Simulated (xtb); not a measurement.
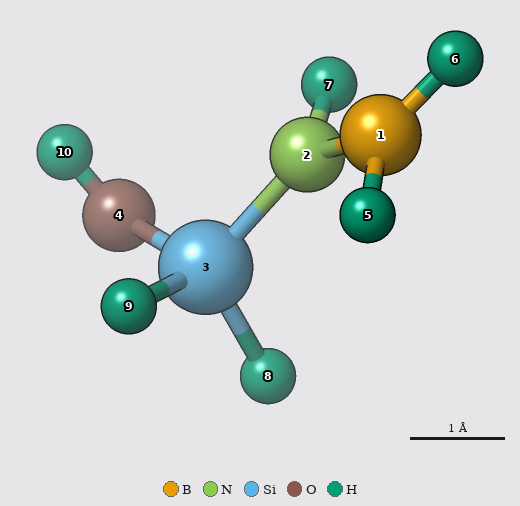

**Figure 1.** The input geometry (ball-and-stick view, seen at a tilt; atoms are numbered from 1 in the order of the input). Bond lengths as drawn: B–H 1.15 to 1.19 Å, B–N 1.42 Å, H–N 1.10 Å, H–O 0.89 Å, H–Si 1.48 to 1.50 Å, N–Si 1.69 Å and O–Si 1.66 Å.

Calculation of the molecule and its ions of BSiNH6O

The run: calculation of the molecule and its ions of BSiNH6O. Method and program: GFN2-xTB, ALPB solvent hexadecane (xtb 6.7.1).

### Log
```
* xtb version 6.7.1
   ID    Z sym.   atoms
    1    5 B      1
    2    7 N      2
    3   14 Si     3
    4    8 O      4
    5    1 H      5-10

           -------------------------------------------------
          |                Calculation Setup                |
           -------------------------------------------------

          program call               : xtb struc.xyz --etemp 3000 --gfn 2 --vip --cma --alpb hexadecane
          coordinate file            : struc.xyz
          omp threads                :                     1

           -------------------------------------------------
          |                 G F N 2 - x T B                 |
           -------------------------------------------------

      * Hamiltonian:
        H0-scaling (s, p, d)           1.850000    2.230000    2.230000
        zeta-weighting                 0.500000
      * Dispersion:
        s8                             2.700000
        a1                             0.520000
        a2                             5.000000
        s9                             5.000000
      * Repulsion:
        kExp                           1.500000    1.000000
        rExp                           1.000000
      * Coulomb:
        alpha                          2.000000
        third order                    shell-resolved
        anisotropic                    true
        a3                             3.000000
        a5                             4.000000
        cn-shift                       1.200000
        cn-exp                         4.000000
        max-rad                        5.000000

      * Solvation model:               ALPB
        Solvent                        hexadecane
        Parameter file                 internal GFN2-xTB/ALPB
        Dielectric constant                1.8800E+00
        Reference state                gsolv [1 M gas/solution]
        Free energy shift                  4.3969E-03 Eh       2.7591E+00 kcal/mol
        Temperature                        2.9815E+02 K
        Density                            6.6000E-01 kg/L
        Solvent mass                       8.6180E+01 g/mol
        Interaction kernel             P16
        Born radius scaling (c1)           1.2593E+00
        Born radii integrator          GBOBC
        Born offset                        0.0000E+00 a0       0.0000E+00 AA
        H-bond correction              false
        Ion screening                  false
        Surface tension                    1.0000E-05 Eh       1.5569E+01 dyn/cm
        Grid points                               230 per atom

          ...................................................
          :                      SETUP                      :
          :.................................................:
          :  # basis functions                  28          :
          :  # atomic orbitals                  27          :
          :  # shells                           15          :
          :  # electrons                        24          :
          :  max. iterations                   250          :
          :  Hamiltonian                  GFN2-xTB          :
          :  restarted?                      false          :
          :  GBSA solvation                   true          :
          :  PC potential                    false          :
          :  electronic temp.         3000.0000000     K    :
          :  accuracy                    1.0000000          :
          :  -> integral cutoff          0.2500000E+02      :
          :  -> integral neglect         0.1000000E-07      :
          :  -> SCF convergence          0.1000000E-05 Eh   :
          :  -> wf. convergence          0.1000000E-03 e    :
          :  Broyden damping             0.4000000          :
          :  net charge                          0          :
          :  unpaired electrons                  0          :
          ...................................................

 iter      E             dE          RMSdq      gap      omega  full diag
   1    -13.1045255 -0.131045E+02  0.939E+00    5.78       0.0  T
   2    -13.2141052 -0.109580E+00  0.618E+00    4.51       1.0  T
   3    -13.2166014 -0.249619E-02  0.316E+00    5.27       1.0  T
   4    -13.2238931 -0.729172E-02  0.167E+00    4.78       1.0  T
   5    -13.2299363 -0.604322E-02  0.621E-01    5.24       1.0  T
   6    -13.2307320 -0.795684E-03  0.307E-01    5.08       1.0  T
   7    -13.2307946 -0.625760E-04  0.138E-01    5.08       1.0  T
   8    -13.2308086 -0.140688E-04  0.467E-02    5.10       1.0  T
   9    -13.2308136 -0.497347E-05  0.153E-02    5.10       2.1  T
  10    -13.2308150 -0.136006E-05  0.368E-03    5.11       8.6  T
  11    -13.2308149  0.114116E-06  0.438E-03    5.10       7.2  T
  12    -13.2308150 -0.172097E-06  0.558E-04    5.11      56.7  T
  13    -13.2308150 -0.113501E-08  0.191E-04    5.11     165.7  T

   *** convergence criteria satisfied after 13 iterations ***

         #    Occupation            Energy/Eh            Energy/eV
      -------------------------------------------------------------
         1        2.0000           -0.7593419             -20.6627
       ...           ...                  ...                  ...
         6        2.0000           -0.4870674             -13.2538
         7        2.0000           -0.4763567             -12.9623
         8        2.0000           -0.4632409             -12.6054
         9        2.0000           -0.4361869             -11.8692
        10        2.0000           -0.4325806             -11.7711
        11        2.0000           -0.4078361             -11.0978
        12        1.9999           -0.4032708             -10.9736 (HOMO)
        13        0.0001           -0.2156097              -5.8670 (LUMO)
        14        0.0000           -0.1633144              -4.4440
        15                         -0.1447908              -3.9400
        16                         -0.1013222              -2.7571
        17                          0.0003059               0.0083
       ...                                ...                  ...
        27                          0.7458933              20.2968
      -------------------------------------------------------------
                  HL-Gap            0.1876611 Eh            5.1065 eV
             Fermi-level           -0.3069474 Eh           -8.3525 eV

 SCC (total)                   0 d,  0 h,  0 min,  0.005 sec
 SCC setup                      ...        0 min,  0.000 sec (  4.350%)
 Dispersion                     ...        0 min,  0.000 sec (  0.743%)
 classical contributions        ...        0 min,  0.000 sec (  0.218%)
 integral evaluation            ...        0 min,  0.001 sec ( 14.246%)
 iterations                     ...        0 min,  0.002 sec ( 51.917%)
 molecular gradient             ...        0 min,  0.001 sec ( 27.090%)
 printout                       ...        0 min,  0.000 sec (  1.265%)

         :::::::::::::::::::::::::::::::::::::::::::::::::::::
         ::                     SUMMARY                     ::
         :::::::::::::::::::::::::::::::::::::::::::::::::::::
         :: total energy             -13.104515980281 Eh    ::
         :: total w/o Gsasa/hb       -13.101067777411 Eh    ::
         :: gradient norm              0.157550625191 Eh/a0 ::
         :: HOMO-LUMO gap              5.106519124966 eV    ::
         ::.................................................::
         :: SCC energy               -13.230812299938 Eh    ::
         :: -> isotropic ES            0.068538487688 Eh    ::
         :: -> anisotropic ES          0.006886895400 Eh    ::
         :: -> anisotropic XC          0.000191422354 Eh    ::
         :: -> dispersion             -0.005029578791 Eh    ::
         :: -> Gsolv                  -0.004901971571 Eh    ::
         ::    -> Gelec               -0.001453768701 Eh    ::
         ::    -> Gsasa               -0.007845129949 Eh    ::
         ::    -> Ghb                  0.000000000000 Eh    ::
         ::    -> Gshift               0.004396927079 Eh    ::
         :: repulsion energy           0.126296319657 Eh    ::
         :: add. restraining           0.000000000000 Eh    ::
         :: total charge               0.000000000018 e     ::
         :::::::::::::::::::::::::::::::::::::::::::::::::::::

           -------------------------------------------------
          |        vertical delta SCC IP calculation        |
           -------------------------------------------------

 iter      E             dE          RMSdq      gap      omega  full diag
   1    -12.7543068 -0.127543E+02  0.193E+00    5.11       0.0  T
   2    -12.7676957 -0.133889E-01  0.236E+00    4.34       1.0  T
   3    -12.7750242 -0.732855E-02  0.189E+00    4.56       1.0  T
   4    -12.7538645  0.211597E-01  0.157E+00    4.13       1.0  T
   5    -12.7768855 -0.230211E-01  0.381E-01    4.67       1.0  T
   6    -12.7767201  0.165452E-03  0.329E-01    4.57       1.0  T
   7    -12.7769655 -0.245441E-03  0.101E-01    4.61       1.0  T
   8    -12.7770344 -0.689054E-04  0.513E-02    4.65       1.0  T
   9    -12.7770495 -0.151024E-04  0.214E-02    4.64       1.5  T
  10    -12.7770515 -0.198285E-05  0.602E-03    4.64       5.2  T
  11    -12.7770515 -0.215083E-07  0.170E-03    4.64      18.6  T
  12    -12.7770515 -0.444318E-08  0.779E-04    4.64      40.6  T
  13    -12.7770515 -0.431392E-09  0.168E-04    4.64     188.2  T
     SCC iter.                  ...        0 min,  0.002 sec
     gradient                   ...        0 min,  0.001 sec
------------------------------------------------------------------------
empirical IP shift (eV):    4.8455
delta SCC IP (eV):    7.5020
------------------------------------------------------------------------
           -------------------------------------------------
          |                Property Printout                |
           -------------------------------------------------

    * Orbital Energies and Occupations

         #    Occupation            Energy/Eh            Energy/eV
      -------------------------------------------------------------
         1        2.0000           -0.8930246             -24.3004
         2        2.0000           -0.7645010             -20.8031
         3        2.0000           -0.7016272             -19.0922
         4        2.0000           -0.6609330             -17.9849
         5        2.0000           -0.6414509             -17.4548
         6        1.9998           -0.6070991             -16.5200
         7        1.9985           -0.5898170             -16.0497
         8        1.9977           -0.5860551             -15.9474
         9        1.9820           -0.5662723             -15.4091
        10        1.9715           -0.5618353             -15.2883
        11        1.5621           -0.5306776             -14.4405
        12        1.4884           -0.5278648             -14.3639 (HOMO)
        13        0.0002           -0.3575061              -9.7282 (LUMO)
        14        0.0000           -0.2908937              -7.9156
        15                         -0.2724736              -7.4144
        16                         -0.2262810              -6.1574
        17                         -0.1297776              -3.5314
        18                         -0.1017236              -2.7680
        19                         -0.0921312              -2.5070
        20                          0.0758313               2.0635
        21                          0.1741393               4.7386
        22                          0.2389459               6.5020
        23                          0.3246608               8.8345
       ...                                ...                  ...
        27                          0.6220088              16.9257
      -------------------------------------------------------------
                  HL-Gap            0.1703587 Eh            4.6357 eV
             Fermi-level           -0.4841096 Eh          -13.1733 eV

     #   Z          covCN         q      C6AA      α(0)
     1   5 B        2.738     0.241    17.774     7.060
     2   7 N        2.507    -0.259    26.759     7.682
     3  14 Si       3.438     0.571   102.001    19.724
     4   8 O        1.577    -0.438    21.651     6.279
     5   1 H        0.930     0.058     2.218     2.329
     6   1 H        0.944     0.065     2.137     2.285
     7   1 H        0.847     0.244     0.909     1.494
     8   1 H        0.905     0.094     1.839     2.122
     9   1 H        0.914     0.080     1.985     2.203
    10   1 H        0.813     0.343     0.603     1.219

 Mol. C6AA /au·bohr⁶  :        978.049940
 Mol. C8AA /au·bohr⁸  :      32845.762602
 Mol. α(0) /au        :         52.397521

Wiberg/Mayer (AO) data.
largest (>0.10) Wiberg bond orders for each atom

 ---------------------------------------------------------------------------
     #   Z sym  total        # sym  WBO       # sym  WBO       # sym  WBO
 ---------------------------------------------------------------------------
     1   5 B    3.125 --     2 N    1.394     6 H    0.849     5 H    0.819
     2   7 N    3.414 --     1 B    1.394     3 Si   1.006     7 H    0.879
     3  14 Si   3.783 --     4 O    1.249     2 N    1.006     9 H    0.744
                             8 H    0.714
     4   8 O    2.221 --     3 Si   1.249    10 H    0.861
     5   1 H    0.845 --     1 B    0.819
     6   1 H    0.877 --     1 B    0.849
     7   1 H    0.918 --     2 N    0.879
     8   1 H    0.816 --     3 Si   0.714
     9   1 H    0.849 --     3 Si   0.744
    10   1 H    0.880 --     4 O    0.861
 ---------------------------------------------------------------------------

Topologies differ in total number of bonds
Writing topology from bond orders to xtbtopo.mol

molecular dipole:
                 x           y           z       tot (Debye)
 q only:       -0.082      -0.123      -0.132
   full:       -0.140       0.096      -0.229       0.724
molecular quadrupole (traceless):
                xx          xy          yy          xz          yz          zz
 q only:        3.779      -1.779       0.044      -2.402      -0.630      -3.823
  q+dip:        1.590      -1.963       1.865      -2.951      -0.023      -3.455
   full:        1.542      -1.686       1.123      -3.512      -1.006      -2.666

           -------------------------------------------------
          | TOTAL ENERGY              -12.650752491331 Eh   |
          | GRADIENT NORM               0.170537931255 Eh/α |
          | HOMO-LUMO GAP               4.635696253212 eV   |
           -------------------------------------------------

------------------------------------------------------------------------
------------------------------------------------------------------------
 total:
 *  cpu-time:     0 d,  0 h,  0 min,  0.016 sec
 * ratio c/w:     1.000 speedup
 SCF:
 *  cpu-time:     0 d,  0 h,  0 min,  0.009 sec
 * ratio c/w:     1.000 speedup
```

### Standard error
```
normal termination of xtb
```

This output came from the following input.

### Input (struc.xyz)
```
10

B     -0.35414700     1.82632100     0.21324700
N      0.13039100     0.50685500     0.40371000
Si    -0.21805600    -0.98153900    -0.31055600
O      0.99598300    -2.06541800     0.02412700
H     -1.18619700     1.91049900    -0.63803700
H     -0.11588700     2.76641600     0.83631100
H      0.81682700     0.44791400     1.26520600
H     -1.35800900    -1.70532100     0.34903000
H     -0.42391200    -0.79132100    -1.76034700
H      1.82401400    -1.95459600    -0.29074200
```

### File .CHRG
```
0
```

### File .UHF
```
0
```

Launched with:
```bash
xtb struc.xyz --etemp 3000 --gfn 2 --vip --cma --alpb hexadecane > out.txt 2> xtb.err
```

### Summary

- outcome: converged
- electrons treated: 24
- total energy: −13.104516 hartree
- dispersion energy: −0.005030 hartree
- solvation energy: −0.004902 hartree
- basis functions: 28
- hardware: 1 thread of Intel Xeon @ 2.90GHz (Ice Lake), 16 GiB of memory available, shared host
- peak memory: 0.071 GiB

### Notes

Settings chosen away from the usual ones: method = gfn2-xtb; task = vip; x = {"etemp": 3000}; geo = {"prev": 1, "rattle": 0.03}; partner = rattled; sm = ALPB; solvent = hexadecane. These settings are looser than, or depart from, a standard set-up, so the numbers are not reference values for this system.
